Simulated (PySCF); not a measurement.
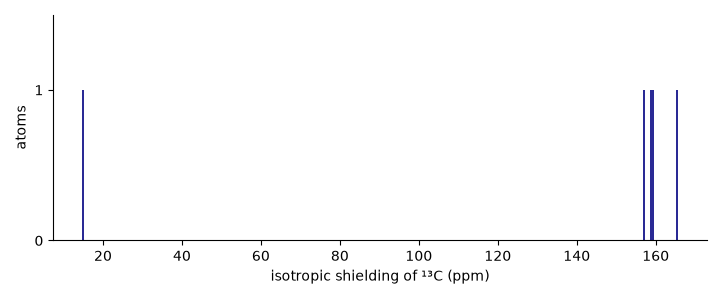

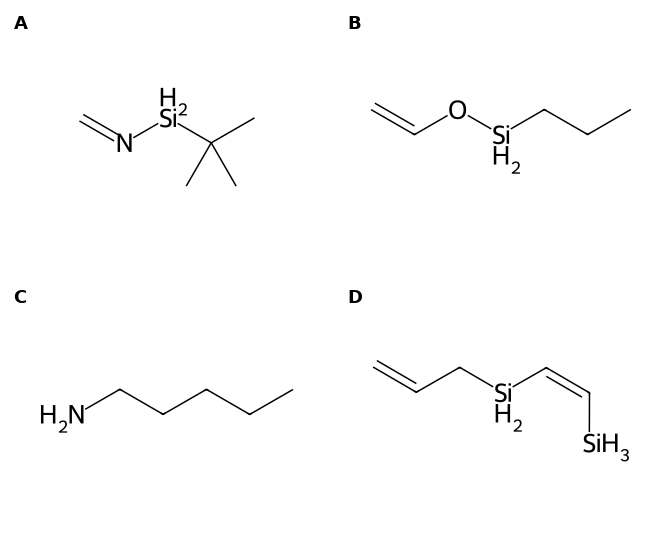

The sticks are computed shieldings of one of the molecules, for one fixed geometry (GFN2-xTB) with near-equal lines merged to their mean. Low shielding means a high chemical shift. Method: GIAO PBE0/pcSseg-1 NMR shielding, non-relativistic, gas phase (PySCF 2.14.0).

### Which molecule gives this pattern?

A, `C=N[SiH2]C(C)(C)C`. Its 5 C atoms give lines at 14.9, 157.1, 158.8, 159.4, 165.4 ppm.

The geometry is semi-empirical. Around Si such bond lengths and angles can be off by a tenth of an ångström or more and by several degrees, and values that hang on the shape move with them.

Time and hardware: 4 timed runs behind this (PBE0/pcSseg-1 NMR shielding; inputs of 19 to 20 atoms) took 23 to 45 s of wall time each, on one thread (processor not recorded).
